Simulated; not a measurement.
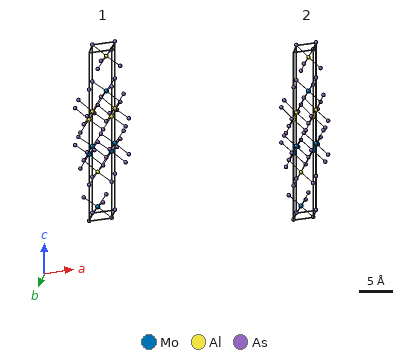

Two geometries of crystalline AlMoAs3 (built on the BiSbTe3-160 type type), drawn at one scale. One is the start of a relaxation, the other its converged end. A ball-and-stick model of the conventional cell (3 times the calculation's cell), seen from a free direction. Lengths and directions refer to the drawn axes.

The calculation used DFT, PBEsol, plane waves, PAW. Set-up: plane-wave cutoff 420 eV; k-point mesh 6 × 6 × 6; occupations fermi dirac; smearing width 0.03 eV; no spin polarisation; cell and atoms relaxed; force threshold 0.01 eV/Å; at most 120 steps.

Which one is relaxed?

Answer. Structure 2 is the relaxed one. Over 7 accepted moves (8 points after the start) the energy falls by 373 meV per atom. Largest force component: 0.75 eV/Å at the start, 0.0065 eV/Å at the end. Pressure: −13.70 GPa at the start and −0.02 GPa at the end. The SCF was repeated once at an unchanged geometry on a basis and grid sized afresh for the cell, which shifted the energy by 0.5 meV per atom at most. The largest move relative to the cell is that of an As atom, 0.30 Å along +c. Largest moves by element: As 0.30 Å, Al 0.10 Å, Mo 0.05 Å. Cell: a = b 3.798 → 3.298 Å (−13.2 %), c 27.796 → 27.680 Å (−0.4 %). Volume −24.9 %. Some distances before and after: As–As 3.549 → 2.906 Å, As–As 3.798 → 3.298 Å, As–Mo 2.782 → 2.567 Å, Al–As 2.839 → 2.711 Å. Among the angles between lasting bonds that change: Mo–As–Mo 92.7° → 80.9°, As–Mo–As 92.7° → 80.9°, As–Al–As 90.8° → 80.5°. The space group stays R3m (No. 160). Cost: 49 s on 2 threads of Arm Neoverse V1 (shared host), peak memory 0.43 GiB.
